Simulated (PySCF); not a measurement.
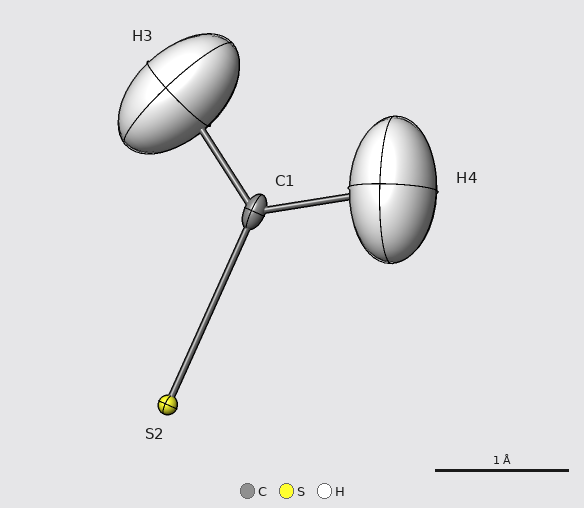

Displacement ellipsoids at the 50 % level, enlarged 3 times, from the internal vibrations of the free molecule (harmonic, no overall translation or rotation; no half-axis is drawn under 0.075 Å). Vibrations computed with RKS-based PBE0, C def2-TZVP, S def2-TZVP, H def2-TZVP; non-relativistic; density fitting (PySCF 2.14.0). Temperature: 600 K.

**Which atom moves most?**

H3, H4, with U_eq = 0.0089 Å².

**Does H3 move more along its bond or across it?**

Across it: the root-mean-square amplitude is 0.074 Å along the bond and up to 0.120 Å across, since bending and torsion are softer than stretching.

Give the displacement parameters, one line for each set of equivalent atoms.

| atom | U_eq (Å²) | rms amplitudes (Å) |
| --- | --- | --- |
| C1 | 0.00055 | 0.018, 0.019, 0.031 |
| S2 | 0.00006 | 0.002, 0.004, 0.013 |
| H3, H4 | 0.0089 | 0.072, 0.085, 0.120 |

The PySCF run behind this (4 atoms in its input) took 15 s on 2 threads of Arm Neoverse V2. The host was shared with other jobs, which can slow a run.
